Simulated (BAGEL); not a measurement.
# singlet BHClO+: levels of theory compared

Wanted: a comparison of 6 runs (HF/STO-3G, HF/3-21G, HF/6-31G*, HF/def2-TZVP, PBE0/def2-TZVP, RI-MP2/def2-TZVP) of singlet BHClO+. 

Program for the calculation: BAGEL 1.2.2.

2 further runs of the same task are left out: 1 that didn't finish, 1 set aside as unsound or not needed. Runs told in other sessions of the task aren't counted.

### Step 1. The molecule

The species is BHClO+ (4 atoms), meant as a singlet with charge +1. SMILES of the parent species: `O[B]Cl`. The shape is that of a PBE0-D4/def2-TZVP optimisation. That shape belongs to the parent species and isn't relaxed for this state.

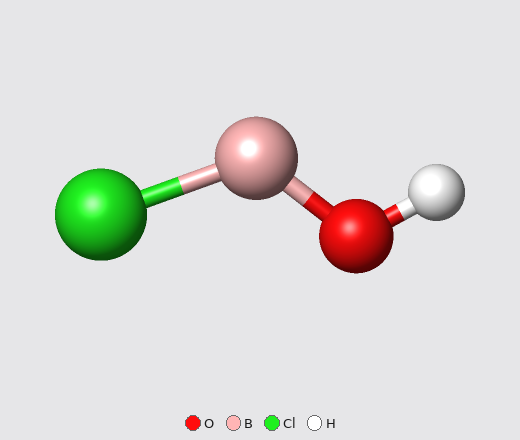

The structure, seen from a chosen angle (oxygen red, boron pink, chlorine green, hydrogen white).

### Step 2. The energy at HF/STO-3G (density fitting with qzvpp-jkfit) (run 1)

The input, input.json:

```json
{ "bagel": [

{
  "title": "molecule",
  "basis": "sto-3g",
  "df_basis": "qzvpp-jkfit",
  "angstrom": true,
  "geometry": [
    { "atom": "O", "xyz": [    0.545600,    0.191100,   -0.589300 ] },
    { "atom": "B", "xyz": [   -0.429900,    0.065600,    0.312600 ] },
    { "atom": "Cl", "xyz": [   -0.557200,   -1.323200,    1.352900 ] },
    { "atom": "H", "xyz": [    0.497000,    1.006200,   -1.096500 ] }
  ]
},
{ "title": "hf", "charge": 1 },
{ "title": "print", "file": "orbitals.molden", "orbitals": true }

]}
```

The run is started by

```console
BAGEL_NUM_THREADS=1 BAGEL input.json > input.out
```

What it wrote:

```text
* using 1 threads per process

  ===============================================================
  ===============================================================

  *** Geometry ***

  { "atom" : "O", "xyz" : [      1.031035,      0.361127,     -1.113616 ] },
  { "atom" : "B", "xyz" : [     -0.812393,      0.123966,      0.590728 ] },
  { "atom" : "Cl", "xyz" : [     -1.052955,     -2.500486,      2.556610 ] },
  { "atom" : "H", "xyz" : [      0.939194,      1.901442,     -2.072085 ] },

  Number of auxiliary basis functions:      298

  Since a DF basis is specified, we compute 2- and 3-index integrals:
    o Being stored without compression. Storage requirement is 0.001 GB

  Number of basis functions:       20
  Number of electrons      :       31

    * METHOD: MOLECULE                             0.05

  *** RHF ***

  === Nuclear Repulsion ===
    76.6997254512

      * DIIS with orbital gradients will be used.

  === RHF iteration (sto-3g) ===
      0       -553.01456792          0.02828951           0.00
      1       -553.10527992          0.01733717           0.00
      2       -553.13312007          0.00201556           0.00
      3       -553.13376098          0.00058673           0.00
      4       -553.13384444          0.00019242           0.00
      5       -553.13385828          0.00006742           0.00
      6       -553.13385985          0.00001903           0.00
      7       -553.13385994          0.00000293           0.00
      8       -553.13385995          0.00000144           0.00
      9       -553.13385995          0.00000051           0.00
     10       -553.13385995          0.00000016           0.00
     11       -553.13385995          0.00000005           0.00
     12       -553.13385995          0.00000002           0.00
     13       -553.13385995          0.00000001           0.00
    * SCF iteration converged.

    * Permanent dipole moment:
           (    0.397707,    -2.140166,     1.105398) a.u.

    * METHOD: HF                                   0.10

    * METHOD: PRINT                                0.00

  ===============================================================
```

It took 0.28 s on 1 thread of Arm Neoverse V1, shared host.

### Step 3. The energy at HF/3-21G (density fitting with qzvpp-jkfit) (run 2)

The input, job.json:

```json
{ "bagel": [

{
  "title": "molecule",
  "basis": "3-21g",
  "df_basis": "qzvpp-jkfit",
  "angstrom": true,
  "geometry": [
    { "atom": "O", "xyz": [    0.545600,    0.191100,   -0.589300 ] },
    { "atom": "B", "xyz": [   -0.429900,    0.065600,    0.312600 ] },
    { "atom": "Cl", "xyz": [   -0.557200,   -1.323200,    1.352900 ] },
    { "atom": "H", "xyz": [    0.497000,    1.006200,   -1.096500 ] }
  ]
},
{
  "title": "hf",
  "charge": 1
},
{
  "title": "print",
  "file": "orbitals.molden",
  "orbitals": true
}

]}
```

The run is started by

```console
BAGEL_NUM_THREADS=1 BAGEL job.json > job.out
```

What it wrote:

```text
* using 1 threads per process

  ===============================================================
  ===============================================================

  *** Geometry ***

  { "atom" : "O", "xyz" : [      1.031035,      0.361127,     -1.113616 ] },
  { "atom" : "B", "xyz" : [     -0.812393,      0.123966,      0.590728 ] },
  { "atom" : "Cl", "xyz" : [     -1.052955,     -2.500486,      2.556610 ] },
  { "atom" : "H", "xyz" : [      0.939194,      1.901442,     -2.072085 ] },

  Number of auxiliary basis functions:      298

  Since a DF basis is specified, we compute 2- and 3-index integrals:
    o Being stored without compression. Storage requirement is 0.003 GB

  Number of basis functions:       33
  Number of electrons      :       31

    * METHOD: MOLECULE                             0.05

  *** RHF ***

  === Nuclear Repulsion ===
    76.6997254512

      * DIIS with orbital gradients will be used.

  === RHF iteration (3-21g) ===
      0       -556.42657201          0.03533995           0.01
      1       -556.51109086          0.02755378           0.01
      2       -556.56241394          0.00208175           0.01
      3       -556.56307607          0.00068985           0.01
      4       -556.56317356          0.00020943           0.01
      5       -556.56318993          0.00008483           0.01
      6       -556.56319372          0.00003228           0.01
      7       -556.56319427          0.00000626           0.01
      8       -556.56319428          0.00000173           0.01
      9       -556.56319428          0.00000089           0.01
     10       -556.56319428          0.00000024           0.01
     11       -556.56319428          0.00000009           0.01
     12       -556.56319428          0.00000004           0.01
     13       -556.56319428          0.00000002           0.01
     14       -556.56319428          0.00000001           0.01
    * SCF iteration converged.

    * Permanent dipole moment:
           (    0.542961,    -2.124243,     0.972959) a.u.

    * METHOD: HF                                   0.17

    * METHOD: PRINT                                0.00

  ===============================================================
```

Run time: 0.36 s. Hardware: 1 thread of Arm Neoverse V1, shared host.

### Step 4. A single-point energy at HF/6-31G(d) (density fitting with qzvpp-jkfit, spherical functions) (run 3)

The input, job.json:

```json
{ "bagel" : [

{
  "title" : "molecule",
  "basis" : "6-31gs.json",
  "df_basis" : "qzvpp-jkfit",
  "angstrom" : true,
  "geometry" : [
    { "atom" : "O", "xyz" : [    0.545600,    0.191100,   -0.589300 ] },
    { "atom" : "B", "xyz" : [   -0.429900,    0.065600,    0.312600 ] },
    { "atom" : "Cl", "xyz" : [   -0.557200,   -1.323200,    1.352900 ] },
    { "atom" : "H", "xyz" : [    0.497000,    1.006200,   -1.096500 ] }
  ]
},
{
  "title" : "hf",
  "charge" : 1
},
{
  "title" : "print",
  "file" : "orbitals.molden",
  "orbitals" : true
}

]}
```

The basis set 6-31G* is read from a file made from the Basis Set Exchange's data (not shown).

The run is started by

```console
BAGEL_NUM_THREADS=1 BAGEL job.json > job.out
```

What it wrote:

```text
* using 1 threads per process

  ===============================================================
  ===============================================================

  *** Geometry ***

  { "atom" : "O", "xyz" : [      1.031035,      0.361127,     -1.113616 ] },
  { "atom" : "B", "xyz" : [     -0.812393,      0.123966,      0.590728 ] },
  { "atom" : "Cl", "xyz" : [     -1.052955,     -2.500486,      2.556610 ] },
  { "atom" : "H", "xyz" : [      0.939194,      1.901442,     -2.072085 ] },

  Number of auxiliary basis functions:      298

  Since a DF basis is specified, we compute 2- and 3-index integrals:
    o Being stored without compression. Storage requirement is 0.005 GB

  Number of basis functions:       48
  Number of electrons      :       31

    * METHOD: MOLECULE                             0.07

  *** RHF ***

  === Nuclear Repulsion ===
    76.6997254512

      * DIIS with orbital gradients will be used.

  === RHF iteration (6-31gs.json) ===
      0       -559.16957980          0.02951985           0.01
      1       -559.24900643          0.02253389           0.01
      2       -559.31713954          0.00197281           0.01
      3       -559.31817345          0.00056529           0.01
      4       -559.31826945          0.00018014           0.01
      5       -559.31828748          0.00007341           0.01
      6       -559.31829220          0.00002924           0.01
      7       -559.31829303          0.00000799           0.01
      8       -559.31829307          0.00000311           0.01
      9       -559.31829308          0.00000098           0.01
     10       -559.31829308          0.00000029           0.01
     11       -559.31829308          0.00000011           0.01
     12       -559.31829308          0.00000004           0.01
     13       -559.31829308          0.00000002           0.01
     14       -559.31829308          0.00000001           0.01
     15       -559.31829308          0.00000000           0.01
    * SCF iteration converged.

    * Permanent dipole moment:
           (    0.538857,    -1.878904,     0.811472) a.u.

    * METHOD: HF                                   0.26

    * METHOD: PRINT                                0.01

  ===============================================================
```

It took 0.46 s on 1 thread of Arm Neoverse V1, shared host.

Runs 4 to 5 aren't shown in full; the table further down has their settings and results.

### Step 5. A single-point energy at RI-MP2/def2-TZVP (density fitting with qzvpp-jkfit) (run 6)

Edit input.json of step 2 so:

```diff
@@ -4,5 +4,5 @@
   "title": "molecule",
-  "basis": "sto-3g",
+  "basis": "def2-tzvp.json",
   "df_basis": "qzvpp-jkfit",
-  "angstrom": true,
+  "angstrom": "true",
   "geometry": [
@@ -14,4 +14,11 @@
 },
-{ "title": "hf", "charge": 1 },
-{ "title": "print", "file": "orbitals.molden", "orbitals": true }
+{
+  "title": "hf",
+  "charge": 1
+},
+{
+  "title": "mp2",
+  "charge": 1,
+  "ncore": 7
+}
```

The basis set def2-TZVP is read from a file made from the Basis Set Exchange's data (not shown).

The run is started by

```console
BAGEL_NUM_THREADS=1 BAGEL input.json > input.out
```

What it wrote:

```text
* using 1 threads per process

  ===============================================================
  ===============================================================

  *** Geometry ***

  { "atom" : "O", "xyz" : [      1.031035,      0.361127,     -1.113616 ] },
  { "atom" : "B", "xyz" : [     -0.812393,      0.123966,      0.590728 ] },
  { "atom" : "Cl", "xyz" : [     -1.052955,     -2.500486,      2.556610 ] },
  { "atom" : "H", "xyz" : [      0.939194,      1.901442,     -2.072085 ] },

  Number of auxiliary basis functions:      298

  Since a DF basis is specified, we compute 2- and 3-index integrals:
    o Being stored without compression. Storage requirement is 0.026 GB

  Number of basis functions:      105
  Number of electrons      :       31

    * METHOD: MOLECULE                             0.12

  *** RHF ***

  === Nuclear Repulsion ===
    76.6997254512

      * DIIS with orbital gradients will be used.

  === RHF iteration (def2-tzvp.json) ===
      0       -559.17899862          0.02501075           0.03
      1       -559.27840944          0.02064402           0.03
      2       -559.39972369          0.00151327           0.03
      3       -559.40100499          0.00051906           0.03
      4       -559.40116015          0.00016802           0.03
      5       -559.40118855          0.00006162           0.03
      6       -559.40119505          0.00002410           0.03
      7       -559.40119611          0.00000802           0.03
      8       -559.40119622          0.00000285           0.03
      9       -559.40119622          0.00000103           0.03
     10       -559.40119623          0.00000033           0.03
     11       -559.40119623          0.00000013           0.03
     12       -559.40119623          0.00000004           0.03
     13       -559.40119623          0.00000002           0.03
     14       -559.40119623          0.00000001           0.03
    * SCF iteration converged.

    * Permanent dipole moment:
           (    0.513502,    -1.739296,     0.738872) a.u.

    * METHOD: HF                                   0.61

  *** RHF ***

  === Nuclear Repulsion ===
    76.6997254512

      * DIIS with orbital gradients will be used.

  === RHF iteration (def2-tzvp.json) ===
      0       -559.40119623          0.00000001           0.03
    * SCF iteration converged.

    * Permanent dipole moment:
           (    0.513502,    -1.739295,     0.738872) a.u.

  === DF-MP2 calculation ===

    * freezing 7 orbitals
    * 3-index integral transformation done
    * assembly done

      MP2 correlation energy:   -0.4977912862      0.02

      MP2 total energy:       -559.8989875116

    * METHOD: MP2                                  0.10

  ===============================================================
```

Wall time 0.95 s (1 thread of Arm Neoverse V1, shared host); peak memory 0.091 GiB.

### Step 6. All runs side by side

| run | level | frozen core orbitals | energy (Eh) | HOMO energy (eV) | LUMO energy (eV) | HOMO–LUMO gap (eV) | wall time |
| --- | --- | --- | --- | --- | --- | --- | --- |
| 1 | HF/STO-3G (density fitting with qzvpp-jkfit) | – | -553.133860 | -19.12 | -5.89 | 13.23 | 0.28 s |
| 2 | HF/3-21G (density fitting with qzvpp-jkfit) | – | -556.563194 | -20.13 | -7.91 | 12.22 | 0.36 s |
| 3 | HF/6-31G* (density fitting with qzvpp-jkfit, spherical functions) | – | -559.318293 | -19.94 | -7.49 | 12.45 | 0.46 s |
| 4 | HF/def2-TZVP (density fitting with qzvpp-jkfit) | – | -559.401196 | -19.95 | -7.48 | 12.46 | 0.89 s |
| 5 | PBE0/def2-TZVP (density fitting with qzvpp-jkfit) | – | -560.360668 | -16.64 | -11.07 | 5.56 | 4.8 s |
| 6 | RI-MP2/def2-TZVP (density fitting with qzvpp-jkfit) | 7 | -559.898988 | – | – | – | 0.95 s |

### Step 7. What came out

| quantity | value |
| --- | --- |
| run 6: total energy | -559.89899 Eh |
| run 6: correlation energy (7 core orbitals frozen) | -497.8 mEh |

What this shows: Over runs 1, 2, 3, 4, 5 the HOMO–LUMO gap runs from 5.56 eV (PBE0/def2-TZVP) to 13.23 eV (HF/STO-3G). The two ends differ in method and basis. In run 1 the basis is minimal, so the values are rough. All runs together took 7.8 s, the longest 4.8 s.
